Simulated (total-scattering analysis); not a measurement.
# S(Q) of liquid Cu₆₈Ni₃₂

1000 atoms of liquid Cu₆₈Ni₃₂ at 1250 K were simulated by classical molecular dynamics, EAM Cu-Ni potential (Onat and Durukanoglu, J. Phys.: Condens. Matter 26, 035404 (2014)). The density is 7.91 g/cm³. All curves are averages over 8.4 ps. How it was made: 1000 atoms placed at random at 7.95 g/cm³, melted at 2330 K for 8 ps, cooled at 50 K/ps. Whether it lies above its melting point isn't tested.

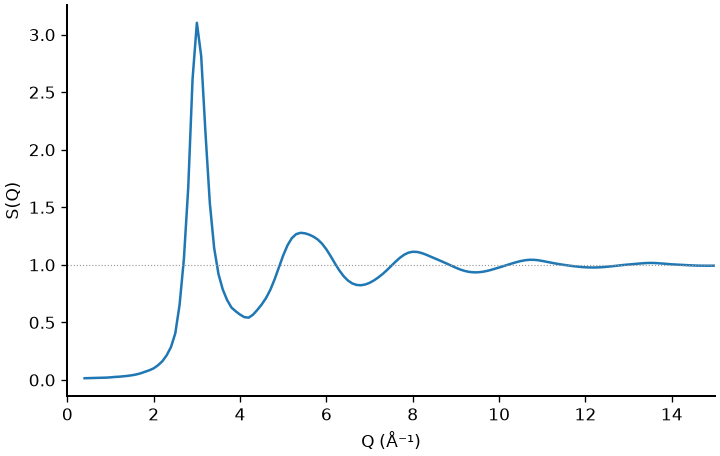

S(Q) has its highest peak at Q = 3.01 Å⁻¹, where it reaches about 3.1. The neutron curve nearly falls on the X-ray one that is drawn, although some pairs have other weights for each. The nearest neighbours lie 2.48 Å apart, so the product of peak position and distance is 7.5. For close-packed liquid metals it lies between 7.3 and 7.8. Further peaks follow at 5.4 and 8.0 Å⁻¹, lower and lower as S(Q) settles to 1.

Cost of the run (LAMMPS, dynamics of 44897 steps in all, Cu169Ni81, 1000 atoms): 78 s of wall time on 1 thread of Arm Neoverse V2, shared host.
